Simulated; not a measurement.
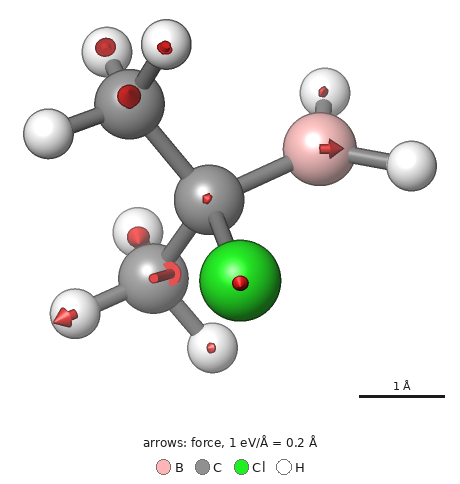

Starting geometry of C3H8BCl (coarse preliminary run) with the computed forces as red arrows. A ball-and-stick model, seen at a tilt.

The start comes from a force field.

The calculation used RKS PBE-D4/def2-SVP. Settings: force threshold 0.03 eV/Å; at most 200 steps.

Q: Is this structure relaxed? If not, where do the atoms go?

A: It isn't relaxed: the largest force vector, on a C atom, is 4.26 eV/Å. The final displacements have little in common with the starting forces (cosine between the two patterns 0.01). The energy falls by 79.4 kJ/mol in 17 accepted moves (19 points after the start). Largest force component: 4.2 eV/Å at the start, 0.0089 eV/Å at the end. The line search rejected the trial steps at points 15, 17 of the run, counted from 0. An H atom moves most after the best rigid fit: 1.66 Å. Largest moves by element: H 1.66 Å, Cl 0.62 Å, C 0.30 Å, B 0.25 Å. Near-neighbour distances that change, for instance: B–Cl 2.724 → 2.096 Å, C–Cl 1.800 → 1.965 Å, C–H 1.189 → 1.112 Å, C–H 1.063 → 1.110 Å. Bond angles that change, for instance: B–C–Cl 109.1° → 71.6°, B–C–C 108.5° → 120.7°, B–C–C 112.9° → 120.7°.

Timing: the run behind this (13 atoms in its input) took 26 s of wall time on 4 threads of Arm Neoverse V1. The command was `dft run in.yaml --threads 4 --pin off --events-out ev --progress --plain --max-ram 10444MiB`. The host was shared, and the program was a development build.
